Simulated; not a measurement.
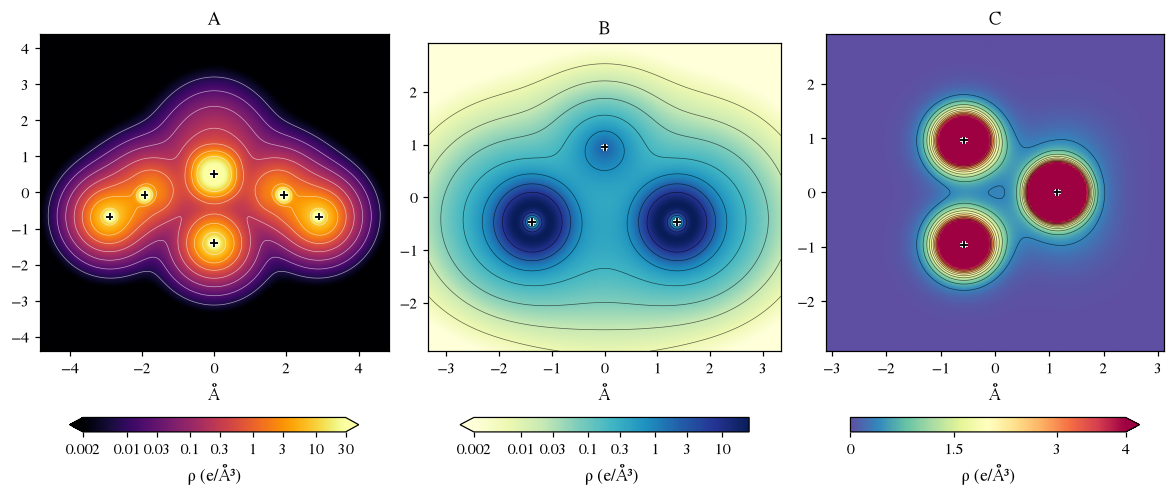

The electron density of 3 systems, each on a plane through atoms (crosses mark nuclei in the plane).

These are results of UKS PBE0-D4/def2-TZVP, not measurements.

System 1: C₄CoFO₄ (CoF(CO)4) (triplet), the plane of atoms C7, Co1 and C9. Geometry: r2SCAN-D4/def2-SVP; ⟨S²⟩ = 2.06, above the pure value of 2.00.

```yaml
atoms:
  - { symbol: Co, position_ang: [-0.0598, 0.0000, 0.0558] }
  - { symbol: F, position_ang: [-1.4652, -0.0015, 1.3676] }
  - { symbol: C, position_ang: [-0.1443, 0.0004, -1.7935] }
  - { symbol: O, position_ang: [-0.1878, 0.0005, -2.9369] }
  - { symbol: C, position_ang: [1.7785, 0.0013, 0.2729] }
  - { symbol: O, position_ang: [2.9157, 0.0021, 0.3991] }
  - { symbol: C, position_ang: [-0.4944, 1.9304, 0.4589] }
  - { symbol: O, position_ang: [-0.9276, 2.9003, 0.8610] }
  - { symbol: C, position_ang: [-0.4915, -1.9313, 0.4572] }
  - { symbol: O, position_ang: [-0.9236, -2.9022, 0.8580] }
```

System 2: HSn₂ (doublet), the molecular plane. Geometry: r2SCAN-D4/def2-TZVP; core potentials replace the inner electrons of Sn.

```xyz
3

Sn   -0.2118   -0.7496    1.2232
Sn    0.8285    0.0333   -1.1899
H    -0.6167    0.7163   -0.0333
```

System 3: F₂Ge (quintet), the molecular plane. Geometry: PBE0-D4/def2-TZVP.

| atom | x (Å) | y (Å) | z (Å) |
| --- | --- | --- | --- |
| Ge | 0.3826 | -0.8847 | 0.6266 |
| F | -0.6603 | 0.7803 | 0.4502 |
| F | 0.2777 | 0.1044 | -1.0768 |

### Which map belongs to which system?

Panel A is system 1, C₄CoFO₄: the plane holds Co, F, C and O. C–O (1.14 Å): ρ is about 4.1 e/Å³ halfway. Panel B is system 2, HSn₂: the plane holds Sn and H. Sn–Sn (2.74 Å): ρ at the midpoint is about 0.38 e/Å³. Panel C is system 3, F₂Ge: the plane holds Ge and F. Ge–F (1.97 Å): ρ at the midpoint is about 0.55 e/Å³.

Run times: 3 timed runs behind this (PBE0-D4/def2-TZVP single point; inputs of 3 to 10 atoms) needed 1.3 to 22 s of wall time each, on 4 threads of Arm Neoverse V1 or Arm Neoverse V2. Launch command of the longest: `dft run in.yaml --threads 4 --pin off --events-out ev --progress --plain --max-ram 4787MiB`. The hosts were shared, so the times are rough. The program was a development build.
